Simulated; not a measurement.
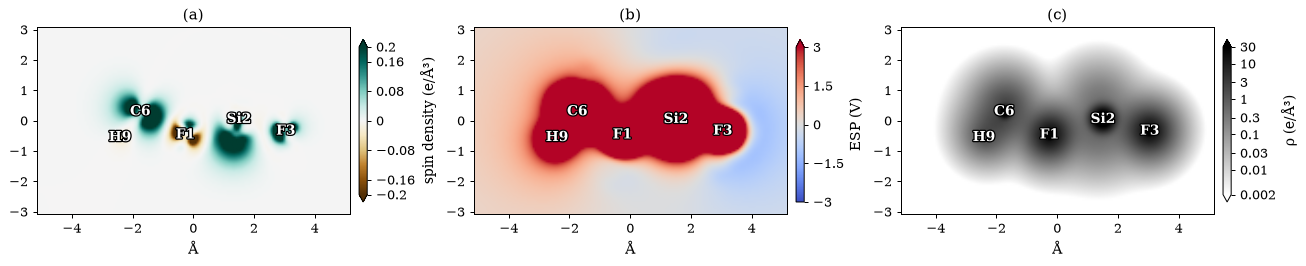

SiF4···CH3 (doublet). (a) spin density (α minus β); (b) electrostatic potential; (c) total electron density on the plane of atoms F1, Si2 and F3.

A transition-state structure; geometry: PBE0-D4/def2-TZVP.

Theory: UKS PBE0-D4/def2-TZVPP.

```xyz
9

F     0.7901    0.0489    0.0139
Si   -0.0487   -1.0914   -1.1504
F     0.0514   -2.1881   -2.3085
F    -0.8998   -1.8035   -0.0109
F    -0.9776    0.0434   -1.7657
C     0.3161    1.1416    1.1912
H    -0.2836    1.8368    0.6190
H    -0.2229    0.5047    1.8800
H     1.2750    1.5075    1.5314
```

> What do the fields say about this system?

The section cuts through F, Si, C and H sites.
C6···F1 (1.67 Å): the density falls to about 0.86 e/Å³ on the way.
Si–F (1.60 Å): ρ is about 1.2 e/Å³ halfway.
C–H (1.08 Å): the density is about 2.2 e/Å³ at the midpoint.
Si–F (1.83 Å): the density is about 0.67 e/Å³ at the midpoint.
The unpaired spin (1 electron) lies mostly on Si2 (about 0.5), C6 (about 0.3) and F3 (about 0.1), in electrons by Hirshfeld's partition.
Outside the dense part of the complex the potential is most negative (−1.1 V) near F3.

Time and hardware: the PBE0-D4/def2-TZVPP run behind this (9 atoms in its input) needed 5.5 s on 4 threads of AMD EPYC 7R13. The command was `dft run in.yaml --threads 4 --pin off --events-out ev --progress --plain --max-ram 46080MiB --backend cpu`. The host was shared, and the program was a development build.
